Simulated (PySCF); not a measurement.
C4H12P2Si

```xyz
19

Si   -1.5656    1.6771    1.2146
C    -0.5263    0.6600   -0.0150
C    -1.1908   -0.6374   -0.4746
C    -0.0819   -1.5735   -0.9376
C     0.9404   -1.5917    0.1903
P     1.1229    0.1769    0.7607
P     2.4027    0.8690   -0.8550
H    -2.8498    1.9937    0.5845
H    -1.7770    0.8715    2.4174
H    -0.8431    2.9068    1.5401
H    -0.2980    1.2785   -0.8918
H    -1.7244   -1.1020    0.3589
H    -1.9123   -0.4406   -1.2693
H     0.3805   -1.1720   -1.8438
H    -0.4578   -2.5753   -1.1531
H     0.5735   -2.1831    1.0344
H     1.9067   -1.9994   -0.1146
H     3.5744    0.6584   -0.1292
H     2.3159    2.1927   -0.4244
```

Geometry: GFN2-xTB.

Computed with PBE0/pcSseg-1, SCF density, gas phase, non-relativistic (PySCF 2.14.0).

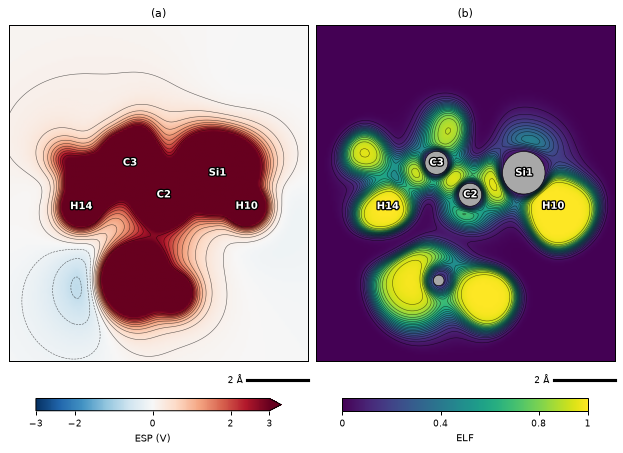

Figure 1. (a) electrostatic potential; (b) electron localisation function on the plane of atoms C2, Si1 and H10. Grey discs cover the atomic cores in the ELF map.

**What do the fields say about this system?**

The section cuts through Si, C and H sites. C–C (1.53 Å): the ELF peaks at about 0.95 between the atoms, as expected for a covalent bond. C–Si (1.90 Å): the ELF peaks at about 0.95 between the atoms: localised, covalent bonding. Si–H (1.46 Å): the ELF climbs to about 1 towards the hydrogen, as it does in any bond to H. The ELF also peaks beside P7, away from the bonds: lone-pair regions. In this plane, outside the dense part of the molecule, the potential is most negative (−0.8 V) near P7, which lies off the plane.

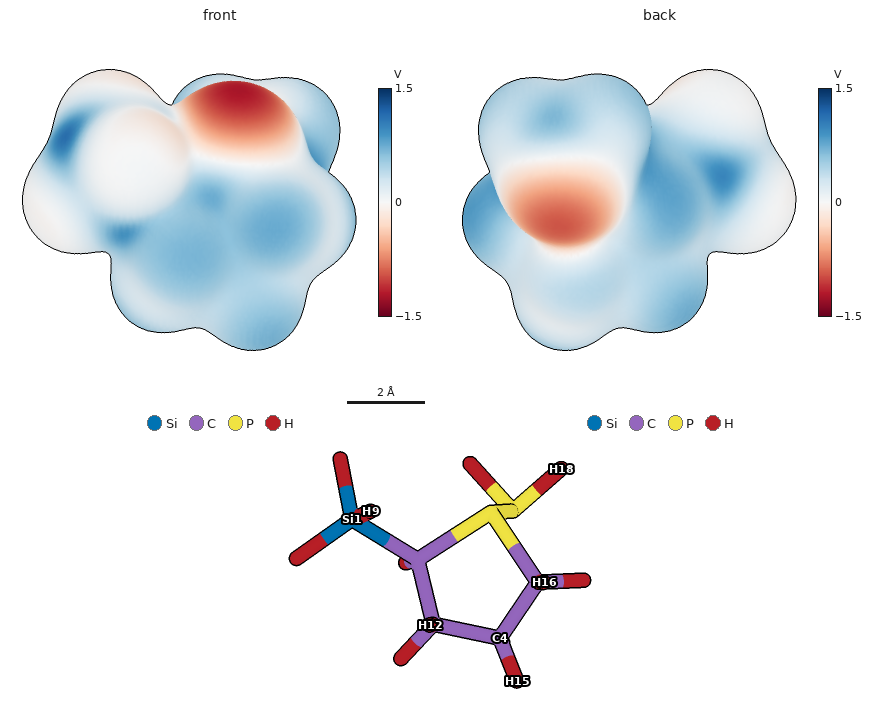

Figure 2. The molecular electrostatic potential painted on the density surface at 0.002 e/bohr³, seen from the front and from behind; the colour scale runs from red (negative) to blue (positive). The bare structure is drawn below in the same view.

**Where is the surface potential most negative and most positive?**

The most negative region (about −1.2 V, or −28 kcal/mol for a unit charge) lies over P6, the most positive (about +1.0 V, or +23 kcal/mol for a unit charge) over Si1 and P7.

Run time: the PBE0/pcSseg-1 NMR shielding run behind this (19 atoms in its input) took 47 s of wall time on one thread of Intel Xeon Platinum 8375C, with a peak memory of 0.92 GiB. The host was shared with other jobs.
